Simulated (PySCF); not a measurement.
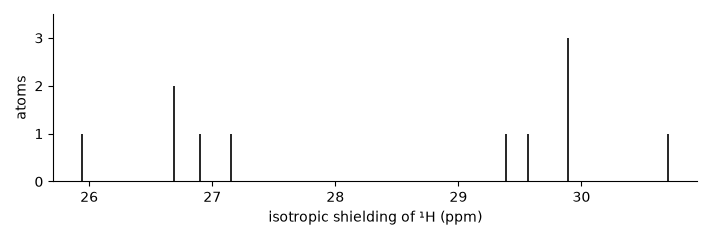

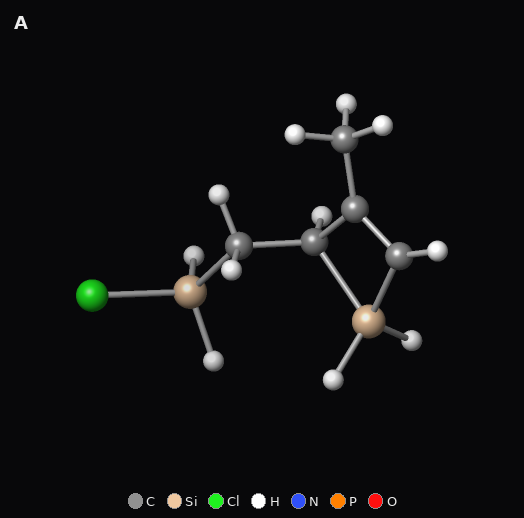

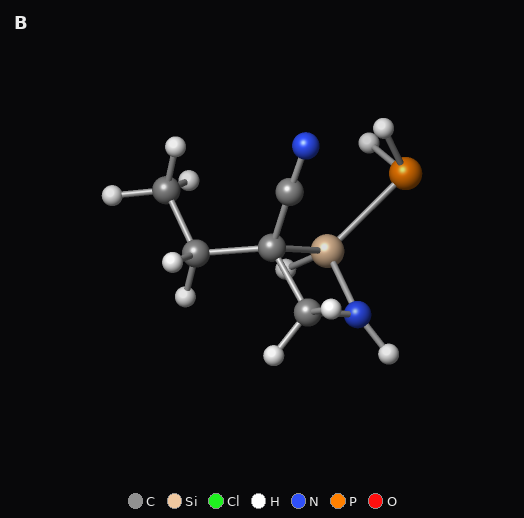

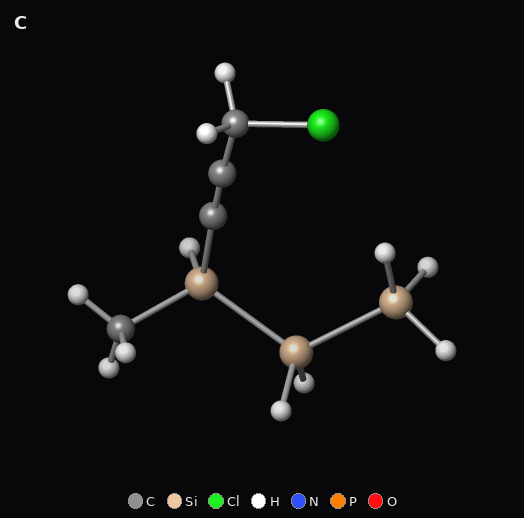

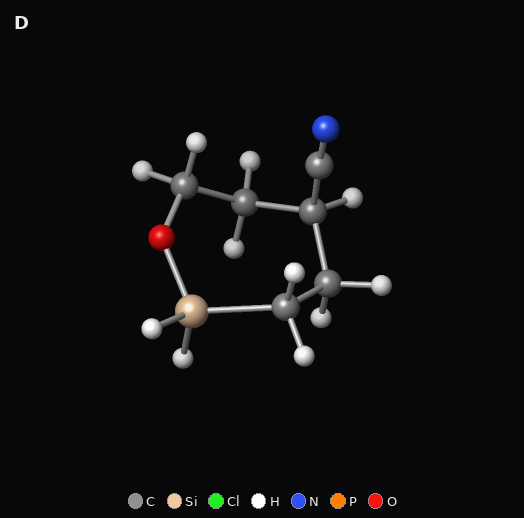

The sticks are computed shieldings of one of the molecules, for one fixed geometry (GFN2-xTB) with near-equal lines merged to their mean. Low shielding means a high chemical shift. Method: GIAO PBE0/pcSseg-1 NMR shielding, non-relativistic, gas phase (PySCF 2.14.0).

Match the spectrum to a structure.

Answer. A, `CC1=C[SiH2][C@H]1C[SiH2]Cl`. Its 11 H atoms give lines at 25.95, 26.69 (2 atoms), 26.90, 27.15, 29.39, 29.57, 29.89 (3 atoms), 30.70 ppm.

The geometry is semi-empirical. Around P, Si such bond lengths and angles can be off by a tenth of an ångström or more and by several degrees, and values that hang on the shape move with them.

Run times: 4 timed runs behind this (PBE0/pcSseg-1 NMR shielding; inputs of 19 to 20 atoms) took 99 s to 2.8 min of wall time each, on one thread of Intel Xeon at 2.5 GHz or Intel Xeon at 2.7 GHz. The hosts were shared, so the times are rough.
